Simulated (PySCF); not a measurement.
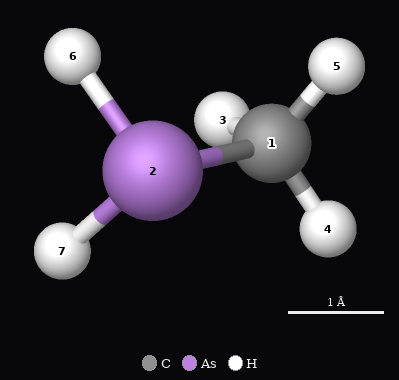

*The structure as given in the input (ball-and-stick view, seen at a tilt; atoms are numbered from 1 in the order of the input).*

Bond lengths as drawn: As–C 1.97 Å, As–H 1.50 Å and C–H 1.09 Å.

Run report: CH₅As, geometry relaxation

CH₅As, SMILES C[AsH2], computed with PBE0-D3(BJ)/def2-TZVP geometry optimisation from the GFN2-xTB point and Hessian, gas phase (PySCF 2.14.0).

**Input**
```
{"job": {"xc": "PBE0", "basis": "def2-TZVP", "kind": "refine"}, "charge": 0, "multiplicity": 1}
C     -0.387234     0.791382    -0.770571
As    -0.627239    -1.158061    -0.573416
H     -0.569133     1.126395    -1.789421
H      0.629072     1.063522    -0.485902
H     -1.072123     1.311603    -0.101053
H     -1.904397    -1.203612    -1.362918
H      0.130870    -1.500745    -1.824113
```

The first line tells a small driver script what to run in PySCF; the rest is the geometry in Å.

Run on 1 CPU thread, shared host.

Launch command:
```bash
OMP_NUM_THREADS=1 python <driver script> task.json out
```

**The program's output**
```
step      E/eV     max force
  0    -61951.33230   0.4608
  1    -61951.34868   0.2322
  2    -61951.35023   0.0173
  3    -61951.35024   0.0010
```

**Trajectory as extended XYZ (Å, eV, eV/Å), 4 frames, from step=0 to step=3**
```
7
Properties=species:S:1:pos:R:3:forces:R:3 step=0 energy=-61951.33230
C    -0.3872    0.7914   -0.7706    0.0220   0.1460   0.0100
As   -0.6272   -1.1581   -0.5734    0.1030   0.1960   0.3300
H    -0.5691    1.1264   -1.7894   -0.0090  -0.0350  -0.0240
H     0.6291    1.0635   -0.4859    0.0270  -0.0660   0.0200
H    -1.0721    1.3116   -0.1011   -0.0330  -0.0570   0.0350
H    -1.9044   -1.2036   -1.3629   -0.4490  -0.0340  -0.0960
H     0.1309   -1.5007   -1.8241    0.3380  -0.1500  -0.2750
7
Properties=species:S:1:pos:R:3:forces:R:3 step=1 energy=-61951.34868
C    -0.3865    0.8041   -0.7746    0.0000   0.0000  -0.0020
As   -0.6268   -1.1439   -0.5798   -0.0560  -0.0490  -0.2200
H    -0.5677    1.1425   -1.7921   -0.0010   0.0060  -0.0080
H     0.6326    1.0573   -0.4822    0.0020  -0.0030   0.0020
H    -1.0749    1.3067   -0.0952   -0.0020  -0.0020   0.0030
H    -1.9502   -1.2131   -1.3515    0.1340   0.0090   0.0880
H     0.1732   -1.5231   -1.8319   -0.0770   0.0400   0.1360
7
Properties=species:S:1:pos:R:3:forces:R:3 step=2 energy=-61951.35023
C    -0.3869    0.8035   -0.7761    0.0000  -0.0030   0.0030
As   -0.6279   -1.1451   -0.5841   -0.0030   0.0060  -0.0160
H    -0.5675    1.1444   -1.7932    0.0000   0.0010   0.0010
H     0.6324    1.0551   -0.4824   -0.0030   0.0000   0.0000
H    -1.0755    1.3045   -0.0954    0.0030  -0.0010  -0.0010
H    -1.9454   -1.2116   -1.3486    0.0080  -0.0020   0.0050
H     0.1705   -1.5205   -1.8275   -0.0050   0.0000   0.0080
7
Properties=species:S:1:pos:R:3:forces:R:3 step=3 energy=-61951.35024
C    -0.3869    0.8037   -0.7763    0.0000   0.0000   0.0000
As   -0.6280   -1.1445   -0.5846    0.0000   0.0000   0.0000
H    -0.5675    1.1456   -1.7931    0.0000   0.0000   0.0000
H     0.6323    1.0550   -0.4824    0.0000   0.0000   0.0000
H    -1.0752    1.3044   -0.0953    0.0000   0.0000   0.0000
H    -1.9450   -1.2124   -1.3487   -0.0010   0.0000   0.0000
H     0.1702   -1.5212   -1.8271    0.0000   0.0000   0.0000
```

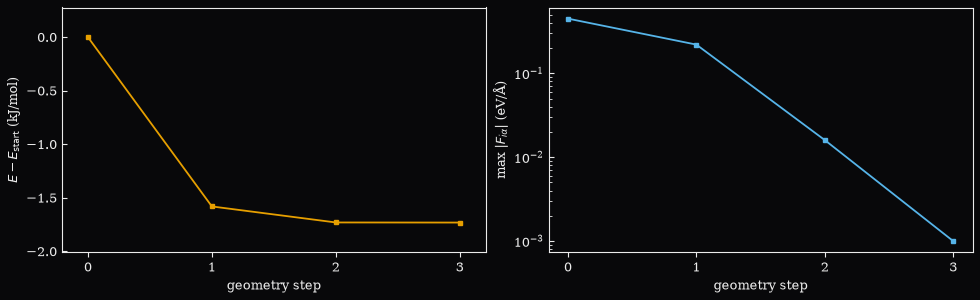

*Progress of the relaxation, step by step (steps are counted from 0).*

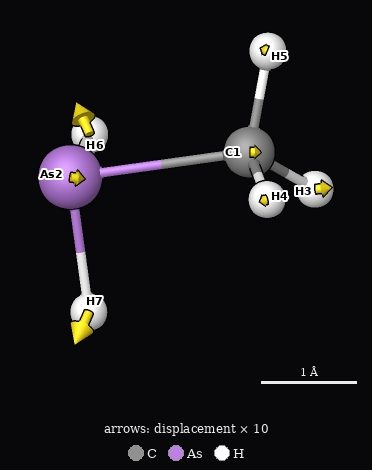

*The starting structure with the displacements as yellow arrows, magnified 10 times (ball-and-stick view, seen at a tilt). The two geometries are laid on each other by the best rigid fit.*

After 3 geometry steps the energy has fallen by 1.73 kJ/mol. Largest force component: 0.45 eV/Å at the start, 0.001 eV/Å at the end. The largest move after the best rigid fit is that of H7, 0.044 Å. Largest moves by element: H 0.044 Å, As 0.018 Å, C 0.014 Å. Among the contacts that change: As2–H6 1.502 → 1.524 Å. Among the angles that change: H6–As2–H7 89.1° → 91.9°. (Atoms are counted from 1 in the order of the input.)

**Results in brief**

| quantity | value |
| --- | --- |
| outcome | converged |
| total energy | −2276.670148 hartree |
| wall time | 21 s |
| peak memory | 0.47 GiB |

Hardware used: one thread of Intel Xeon Platinum 8259CL. The machine was shared with other jobs.
